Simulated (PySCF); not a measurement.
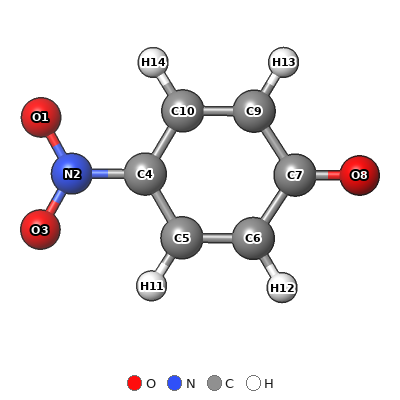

Structure of C₆H₄NO₃⁻ (4-nitrophenolate), SMILES O=[N+]([O-])c1ccc([O-])cc1.

GIAO shifts, B3LYP/pcSseg-1, PySCF, at a PBE0-D3(BJ)/def2-SVP geometry (no frequency check), against H₂O for ¹⁷O, TMS for ¹H and TMS for ¹³C computed at the same level (¹⁷O: a single water molecule, while the usual scale starts at liquid water and gives values some tens of ppm lower). Gas phase, fully decoupled, line heights follow the number of nuclei, widths are arbitrary (no quadrupolar broadening); values of one conformer, averaged over methyl-type rotors and exact or near symmetry; other conformers aren't averaged in.

> Which ¹⁷O signals does it give?

2 signals.


```tsv
δ (ppm)	nuclei	atoms
540.6	2	O1, O3
467.7	1	O8
```

> Predict the ¹H spectrum.

2 signals.


```tsv
δ (ppm)	nuclei	atoms
7.61	2	H11, H14
5.46	2	H12, H13
```

> Predict the ¹³C spectrum.

4 signals.


```
δ (ppm)  nuclei    atoms
  183.0       1       C7
  132.4       1       C4
  131.9       2  C5, C10
  123.9       2   C6, C9
```

The order of signals that lie close, as those under 2 ppm apart, is within the error of the method.

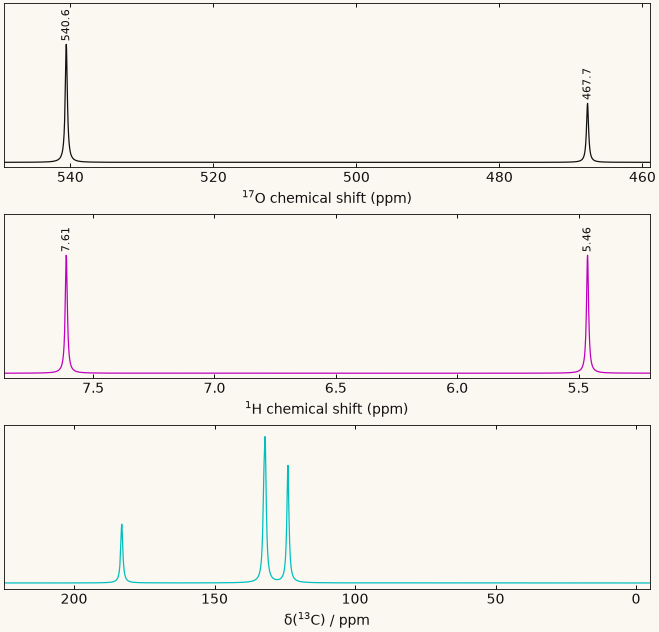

Caveats: an anion in a basis that has no diffuse functions.

Cost: the B3LYP/pcSseg-1 NMR shielding run behind this (14 atoms in its input) took 24 s on one thread of Arm Neoverse V1, with a peak memory of 1.5 GiB. The host was shared, so the time is rough.
